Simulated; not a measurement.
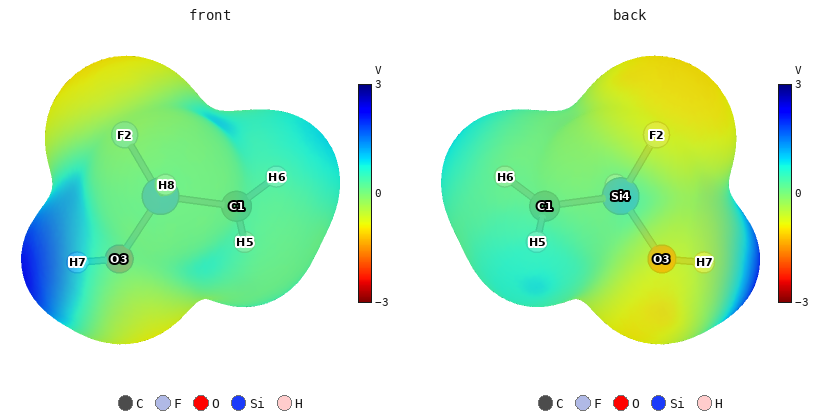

CH₄FOSi (doublet). The electrostatic potential painted on the density surface at 0.001 e/bohr³, seen from the front and from behind; the colour scale runs from red (negative) to blue (positive).

Geometry: B3LYP-D3(BJ)/6-311G**.

Level of theory: isolated molecule in a Gaussian basis; Kohn-Sham density functional theory, functional PBE0.

```xyz
8

C    -0.5181   -0.0614    1.1302
F     2.0589    1.0998    0.7883
O     1.1680   -0.6586   -1.0080
Si    0.7442    0.5901   -0.0220
H    -0.7014   -1.1252    1.2398
H    -1.1187    0.5836    1.7634
H     1.8356   -0.5227   -1.6833
H     0.2857    1.7796   -0.7725
```

Describe the electrostatic potential map.

The most negative region (about −1.0 V) lies over F2 and O3, the most positive (about +2.1 V) over H7.

How polar is the molecule by this calculation?

Its dipole moment is 1.15 D.

Time and hardware: the run behind this (8 atoms in its input) took 24 s (wall time) on 2 threads of AMD EPYC (Zen 3). The host was shared, so the time is rough. The program was a development build.
